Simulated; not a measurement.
# One crystal, many levels of theory: Ga3As2P (zincblende [001] superlattice), part 2 of 2

Aim: the gap of Ga3As2P (zincblende [001] superlattice) at several levels of theory on one structure, with the time that each takes.

Density functionals, hybrids and G0W0, plane waves, PAW. Known limits of the many-body steps: finite bands, screening cutoff and k mesh; no spin-orbit coupling in G0W0; d shells not analysed; large ε∞ on the G0W0 mesh.

So far. Step 3 (PBEsol+SOC on the 6×6×2 mesh): Over mesh and listed points the gap is 0.731 eV, direct, at k = Γ. PBEsol+SOC against PBEsol: 0.731 − 0.823 = −0.092 eV, with the same mesh, set of files (read in its fully relativistic form for the spin-orbit run) and cutoff, and both edges at the same k points.

## (5) G0W0@PBEsol, 4×4×2 mesh, 1089 empty bands, screening to 150 eV, PAW set soft_1 files

G0W0 replaces the xc potential by a self-energy built once from the orbitals of the start. Levels are corrected in the window of bands that the input names, at points of the mesh.

This step: G0W0 on PBEsol, plane waves, PAW; PAW set soft_1.

Contents of input.yaml:

```yaml
crystal:
  lattice:
    - [3.9526667531, 0.0, 0.0]
    - [0.0, 3.9526667531, 0.0]
    - [0.0, 0.0, 16.7187632196]
  atoms:
    - { symbol: Ga, position: [0.0, 0.0, 0.0395351084] }
    - { symbol: As, position: [0.5, 0.0, 0.1249220021] }
    - { symbol: Ga, position: [0.5, 0.5, 0.2101910291] }
    - { symbol: As, position: [0.0, 0.5, 0.2956087313] }
    - { symbol: Ga, position: [0.0, 0.0, 0.381024283] }
    - { symbol: As, position: [0.5, 0.0, 0.4664398346] }
    - { symbol: Ga, position: [0.5, 0.5, 0.5518575369] }
    - { symbol: As, position: [0.0, 0.5, 0.6371265638] }
    - { symbol: Ga, position: [0.0, 0.0, 0.7225134575] }
    - { symbol: P, position: [0.5, 0.0, 0.8017342396] }
    - { symbol: Ga, position: [0.5, 0.5, 0.881024283] }
    - { symbol: P, position: [0.0, 0.5, 0.9603143264] }
kpoints:
  mp_grid: { grid: [4, 4, 2] }
hamiltonian:
  xc: pbesol
  pseudopotentials: { kind: paw, paw: { folder: soft_1 }, xc_functional: pbe }
scf:
  occupations: { method: fixed }
gw:
  n_empty_bands: 1089
  ecut_chi: 150.0
  qp_bands: [v4, c4]
  qp_kpoints: band_edges
  screening: { model: contour_deformation }
```

Command:

```
dft run input.yaml --threads 2 --pin off --max-ram 73728MiB --backend cuda --events-out ev --progress --plain --runs-dir out --devices 1 --max-vram 13GiB
```

Numbers of over 12 decimals in the logs are rounded to 6 here.

The log of the run:

```text
GPUs: using 1 of 1 available (devices: 1).
[...]
GPU FFT provider: cuFFT
GPU libraries: cuBLAS 13.8.2, cuFFT 12.4.0, cuSOLVER 12.3.4
Crystal: 12 atoms, lattice volume = 261.207 Å³
Basis set: ecut = 420 eV, 5143 PW (Γ)
Bands: 89, of which v1, the nominal top of the filled ones, is band 74 counted from 1 (73 counted from 0)
Symmetry: 8 space group operations
[...]
k-points: 12 of 32
[...]
0    78      9.1653    -7.3350    -3.9162   -11.3280  0.7787     9.2423     9.2422  root
[...]
11    75      9.4406    -7.2218    -3.8570   -11.1143  0.7795     9.4761     9.4761  root
    11    76      9.4406    -7.2218    -3.8570   -11.1143  0.7795     9.4761     9.4761  root
    11    77      9.5921    -7.1434    -3.8767   -11.0432  0.7794     9.6150     9.6150  root
    11    78      9.5921    -7.1434    -3.8767   -11.0432  0.7794     9.6150     9.6150  root
[key lines of the parts left out:]
SCF converged after 10 iterations
Free energy (F): -43195.193753 eV
Fermi energy:    7.614773 eV
```

Run time: 1.8 min. Hardware: 1 × NVIDIA H100 80GB HBM3 (shared by 6 runs) with 2 threads of AMD EPYC 7R13 (Zen 3), shared host; peak memory 4.7 GiB; 3.1 min of CPU time.

Numbers from this step:

```
bands summed                                    : 1163
RPA ε∞ on this mesh (eigenvalues)               : 19.46, 25.14, 25.14
plane waves in the screening matrix             : 1053
G0W0 gap over the corrected points              : 1.647 eV
k of the valence top                            : 0, 0, 0
k of the conduction bottom                      : 0, 0, 0
starting gap on the mesh                        : 0.8161 eV
Z at the valence top                            : 0.7629
Z at the conduction bottom                      : 0.7753
least direct G0W0 gap over the corrected points : 1.647 eV
```

Over 8 of 12 irreducible mesh points the G0W0 gap is 1.647 eV, direct, at k = Γ. The PBEsol gap of this run on the mesh is 0.816 eV. The two states that bound the G0W0 gap lie that far apart at the start, so the correction of the gap is 1.647 − 0.816 = +0.831 eV.

## (6) All levels together

Each gap is the least one over the points named; times are wall times on shared hosts, not benchmarks. A G0W0 time includes the run's own self-consistent start. Runs with listed points see these and the mesh alone, so an edge that moves elsewhere is missed. Rows marked * are further runs, not shown as steps, whose inputs differ from the G0W0 step on the same start in the columns given; solver thresholds can differ too.

```
       level   mesh       files, cutoff  bands summed, screening                           points  gap (eV)  valence top  conduction bottom  least direct gap (eV)     time
      PBEsol  6×6×2  soft_1 PAW, 420 eV                        -                    mesh and path     0.823            Γ                  Γ                  0.823     11 s
  PBEsol+SOC  6×6×2  soft_1 PAW, 420 eV                        -           mesh and listed points     0.731            Γ                  Γ                  0.731     12 s
       HSE06  4×4×2  soft_1 PAW, 420 eV                        -           mesh and listed points     1.819            Γ                  Γ                  1.819     65 s
G0W0@PBEsol*  4×4×2  soft_1 PAW, 420 eV               349, 60 eV  8 of 12 irreducible mesh points     1.611            Γ                  Γ                  1.611     18 s
 G0W0@PBEsol  4×4×2  soft_1 PAW, 420 eV             1163, 150 eV  8 of 12 irreducible mesh points     1.647            Γ                  Γ                  1.647  1.8 min
```

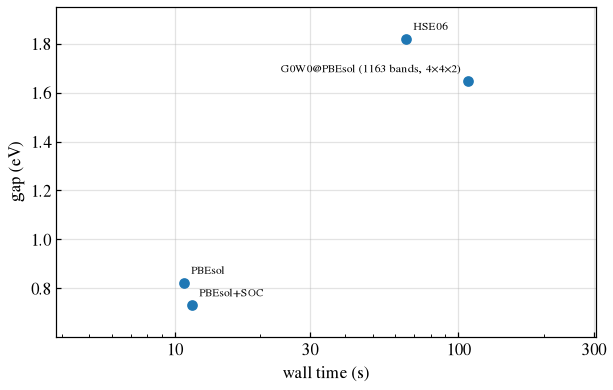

Gap against wall time for the runs shown as steps.

## (7) Summary of results

```
PBEsol, over mesh and path                                            : 0.823 eV
PBEsol+SOC, over mesh and listed points                               : 0.731 eV
HSE06, over mesh and listed points                                    : 1.819 eV
G0W0@PBEsol (1163 bands, 4×4×2), over 8 of 12 irreducible mesh points : 1.647 eV
known limits                                                          : finite bands, screening cutoff and k mesh; no spin-orbit coupling in G0W0; d shells not analysed; large ε∞ on the G0W0 mesh
```

What this shows: The rows run from 0.731 eV (PBEsol+SOC) to 1.819 eV (HSE06). They differ in mesh, bands and screening cutoff of G0W0 and the points over which the gap was sought as well as in level, so only pairs that share these are like for like. PBEsol+SOC against PBEsol: 0.731 − 0.823 = −0.092 eV, with the same mesh, set of files (read in its fully relativistic form for the spin-orbit run) and cutoff, and both edges at the same k points. The spin-orbit run sees mesh and listed points alone, so its gap is an upper bound: the coupling can move an edge off these points, the more so as this crystal has no centre of inversion, and the change over the zone, its sign included where it is small, is not known. G0W0@PBEsol (1163 bands, 4×4×2) moves the gap of its own start on the mesh by 1.647 − 0.816 = +0.831 eV, between the same two levels. Both edges that PBEsol shows over mesh and path lie at k points where levels were corrected. Levels at other points were not corrected, so a lower G0W0 gap elsewhere in the zone is not ruled out. What spin-orbit coupling does to the G0W0 levels was not computed, so no sum with the G0W0 gap is formed. For G0W0@PBEsol: from 349 bands and 60 eV to 1163 bands and 150 eV the gap moves by 1.647 − 1.611 = +0.036 eV; bands and screening cutoff rise together, so their parts are not told apart. The states that bound the gap change along the series, so no limit is drawn and it is not known. The G0W0 runs are scalar-relativistic. One-shot GW is known to converge slowly in bands for compounds with shallow d shells. The cell holds Ga; the filling of the d shell and its place against the gap were not analysed here. The largest eigenvalue of the RPA ε∞ is large: 25 in G0W0@PBEsol (4×4×2, 1163 bands) and 25 in G0W0@PBEsol (4×4×2, 349 bands). A coarse mesh can overstate it where a direct gap is narrow; the runs shown don't test that. No pair of G0W0 runs that differ in the mesh alone is shown (4×4×2 is a supercell whose nearest images lie 16 Å apart), so the error from the mesh is not known here. G0W0 is shown with one set of atomic data (soft_1 PAW), so the error from the files is not known here.

[Paths, hosts, dates, memory and timing lines, banners, echoed tables and standing remarks are left out of the program output.]

[Logs are printed without paths, hosts, clocks, repeated set-up lines and the standing remarks that a program may print on its own settings, such as how far it seeks lower states.]

[Runs of the session that timed out or met a known fault of the program may be left out.]

[Cells called generated may have been cut or substituted from an entry of the Crystallography Open Database or the Materials Project.]

[Hosts, paths, dates, database ids (printed as entryN), source tags and the programs' standing remarks are cut or masked in the printed files.]

[Where an RPA ε∞ is given, it is that of the G0W0 mesh and is not shown converged in it. Names of k-points follow the symmetry that the program found, which can be lower than the space group named. Band edges on a path are those of the sampled points; other points can move an edge, and change direct to indirect where valleys lie close.]

[Hybrid gaps are those of their k-mesh and are not shown converged in it.]
